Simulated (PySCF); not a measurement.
```yaml
atoms:
  - { symbol: C, position_ang: [-2.8548, -0.4023, -0.8857] }
  - { symbol: C, position_ang: [-1.7061, -0.5652, -0.2360] }
  - { symbol: C, position_ang: [-0.9083, 0.5309, 0.2556] }
  - { symbol: C, position_ang: [0.2856, 0.4319, 0.8462] }
  - { symbol: C, position_ang: [1.0599, 1.5807, 1.3931] }
  - { symbol: S, position_ang: [1.0899, -1.1571, 1.0792] }
  - { symbol: Si, position_ang: [1.9294, -1.3975, -0.8791] }
  - { symbol: Cl, position_ang: [3.0929, 0.1710, -1.3734] }
  - { symbol: H, position_ang: [-3.2523, 0.5773, -1.0953] }
  - { symbol: H, position_ang: [-3.4368, -1.2395, -1.2299] }
  - { symbol: H, position_ang: [-1.3304, -1.5598, -0.0364] }
  - { symbol: H, position_ang: [-1.3341, 1.5204, 0.1383] }
  - { symbol: H, position_ang: [1.2176, 1.4415, 2.4625] }
  - { symbol: H, position_ang: [0.5341, 2.5183, 1.2280] }
  - { symbol: H, position_ang: [2.0417, 1.6354, 0.9229] }
  - { symbol: H, position_ang: [2.7170, -2.6071, -0.7520] }
  - { symbol: H, position_ang: [0.8476, -1.4668, -1.8478] }
```

Geometry: GFN2-xTB.

Method: PBE0/pcSseg-1, SCF density, gas phase, non-relativistic (PySCF).

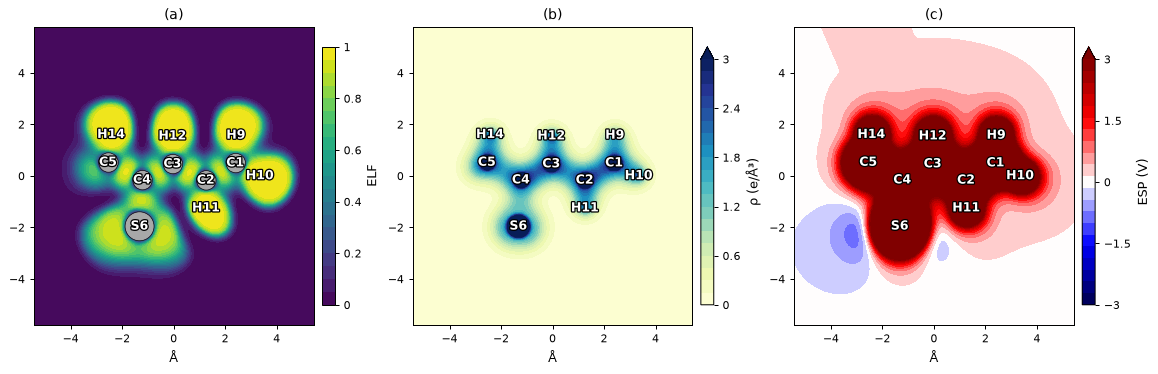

C₅H₉ClSSi. (a) electron localisation function; (b) total electron density; (c) electrostatic potential on the plane of atoms C2, C3 and H12. Grey discs cover the atomic cores in the ELF map.

Question: Describe what can be read from this map.

Answer: The section cuts through C, S and H sites.
C–C (1.33 Å): ρ at the midpoint is about 2.3 e/Å³; the ELF peaks at about 0.95 between the atoms; a multiple bond.
C–S (1.80 Å): the density is about 1.3 e/Å³ at the midpoint; the ELF peaks at about 0.90 between the atoms (a covalent bond).
C–H (1.08 Å): the density is about 2 e/Å³ at the midpoint; the ELF climbs to about 1 towards the hydrogen, as it does in any bond to H; an ordinary covalent bond to hydrogen.
C–C (1.44 Å): the density is about 1.9 e/Å³ at the midpoint; the ELF peaks at about 0.95 between the atoms; a covalent bond.
C–C (1.49 Å): ρ at the midpoint is about 1.7 e/Å³; the ELF peaks at about 0.95 between the atoms; localised, covalent bonding.
The ELF also peaks beside S6, away from the bonds: lone-pair regions.
Outside the dense part of the molecule the potential is most negative (−0.8 V) near S6.

Cost: the PBE0/pcSseg-1 NMR shielding run behind this (17 atoms in its input) took 86 s on one thread of Arm Neoverse N1, with a peak memory of 0.92 GiB. The host was shared with other jobs.
